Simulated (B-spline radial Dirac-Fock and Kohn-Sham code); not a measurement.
Neutral roentgenium, N4 (4d3/2) edge at 1590.5 eV (a computed orbital energy). Level of theory: first Born approximation, a Dirac–Hartree–Slater potential with a Latter tail, continuum alone (no white lines); calculated with a B-spline radial code.

What should this plot look like? The generalised oscillator strength of one subshell against momentum transfer, at the energies in the key.

At 125 eV above the edge the optical limit (small q) is 1.39 keV⁻¹; the strength rises to 2.38 keV⁻¹ at q ≈ 4.4 bohr⁻¹ and has dropped to half near q ≈ 9.5 bohr⁻¹. At 20 eV above the edge the optical limit is 0.886 keV⁻¹.

The result:

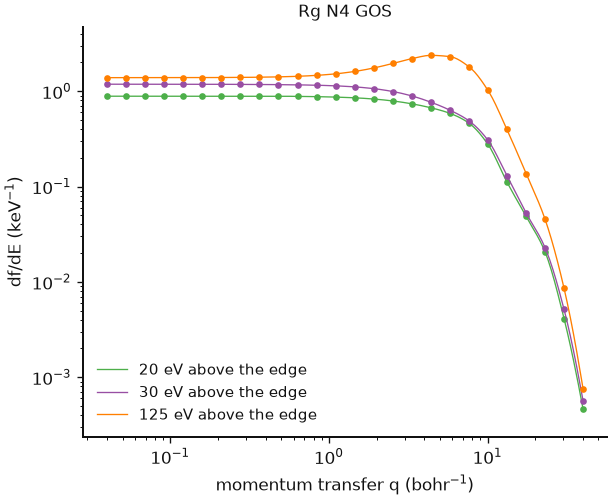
